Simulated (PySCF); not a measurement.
## Electronic structure of C₂H₄Cl₄Si₂ in real space

| atom | x (Å) | y (Å) | z (Å) |
| --- | --- | --- | --- |
| Si | -1.2257 | -0.1291 | -0.3707 |
| Cl | -2.3063 | 1.3422 | -1.3225 |
| Cl | -2.3920 | -1.8030 | -0.1080 |
| C | -0.4069 | 0.4616 | 1.2212 |
| Si | 1.2441 | 0.1256 | 0.3748 |
| Cl | 2.3766 | -1.3042 | 1.3297 |
| Cl | 2.3641 | 1.8266 | 0.0853 |
| C | 0.4245 | -0.4933 | -1.2065 |
| H | -0.5939 | 1.5125 | 1.4868 |
| H | -0.6060 | -0.1723 | 2.0986 |
| H | 0.6025 | -1.5555 | -1.4326 |
| H | 0.6345 | 0.1061 | -2.1051 |

Geometry: PBE0-D3(BJ)/def2-SVP.

Computed with PBE0/pcSseg-1, SCF density, gas phase, non-relativistic (PySCF).

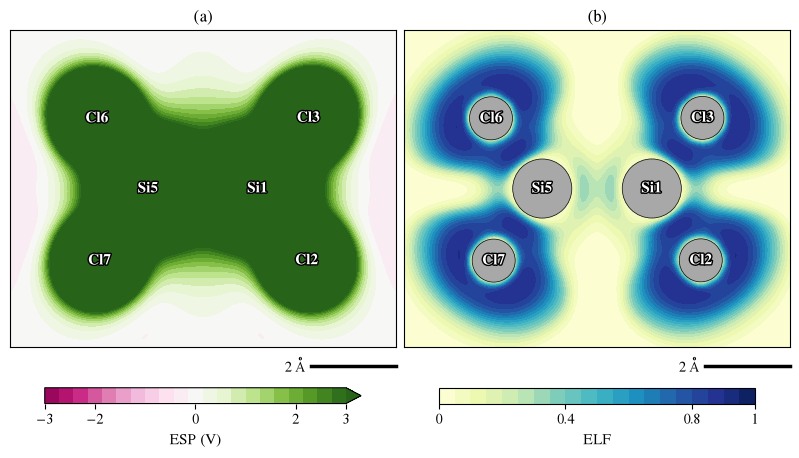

Figure 1. (a) molecular electrostatic potential; (b) electron localisation function on the plane of atoms Cl2, Si1 and Cl3. Grey discs cover the atomic cores in the ELF map.

> Interpret the plot.

The plane passes through Si and Cl nuclei. Si–Cl (2.06 Å): the ELF peaks at about 0.90 between the atoms; a polar covalent bond. The ELF also peaks beside Cl7, Cl2, Cl3 and Cl6, away from the bonds: lone-pair regions. In this plane, outside the dense part of the molecule, the potential is most negative (−0.3 V) near Cl2 and Cl7.

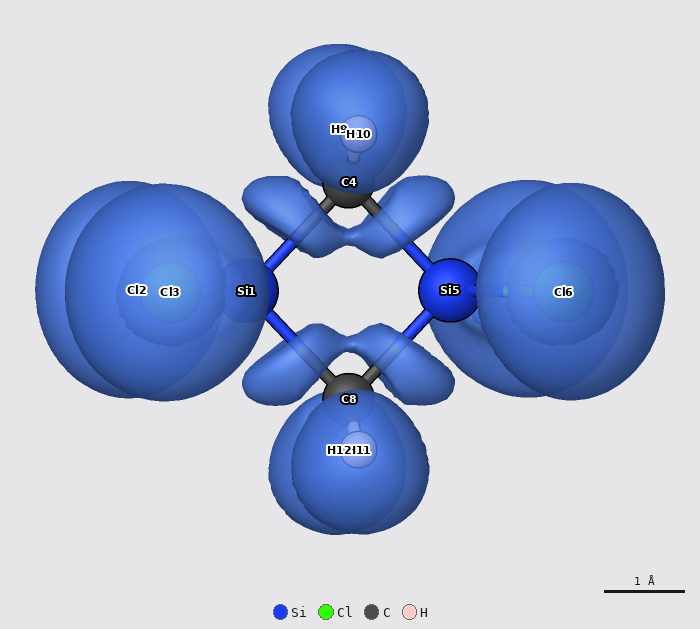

Figure 2. Isosurface of the electron localisation function at 0.75 (blue), seen across its widest extent. Core shells and regions of very low density are left out.

> Where are the electrons localised?

The surface consists of four regions around hydrogen nuclei, two regions on C in which the atom's valence shell and bonds are merged and four regions on Cl in which the atom's valence shell and bonds are merged. Along the contacts the grid gives the following. C–Si (1.89 Å): the ELF peaks at about 0.95 between the atoms, as expected for localised, covalent bonding.

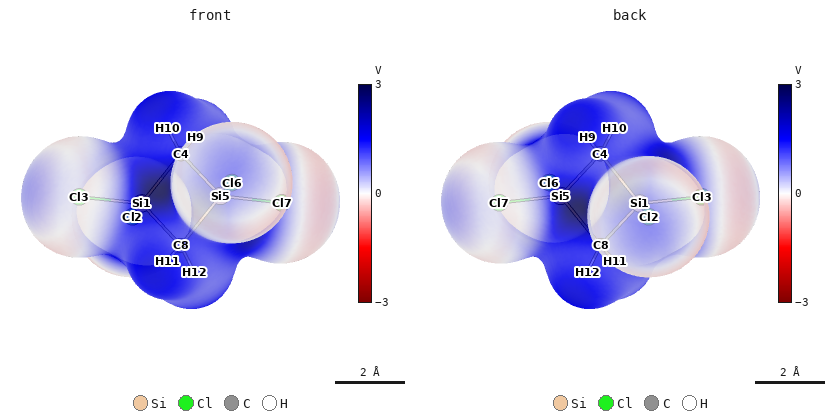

Figure 3. The molecular electrostatic potential painted on the density surface at 0.004 e/bohr³, seen from the front and from behind; the colour scale runs from red (negative) to blue (positive).

> Which sites attract a positive test charge, and which a negative one?

A positive charge is drawn to the negative regions and a negative charge to the positive ones. The most negative region (about −0.2 V) lies over Cl2, Cl3, Cl6 and Cl7, the most positive (about +2.8 V) over Si1 and Si5. Cl2 shows a σ-hole: about +0.5 V at the tip opposite its bond, against about −0.1 V on its flanks. Cl3 shows a σ-hole: about +0.5 V at the tip opposite its bond, against about 0.0 V on its flanks. Cl6 shows a σ-hole: about +0.5 V at the tip opposite its bond, against about −0.1 V on its flanks. Cl7 shows a σ-hole: about +0.5 V at the tip opposite its bond, against about −0.1 V on its flanks.

> How polar is the molecule by this calculation?

Its dipole moment is 0.08 D.

Run time: the PBE0/pcSseg-1 NMR shielding run behind this (12 atoms in its input) took 60 s (wall time) on one thread of Arm Neoverse N1, with a peak memory of 1.1 GiB. The host was shared with other jobs, which can slow a run.
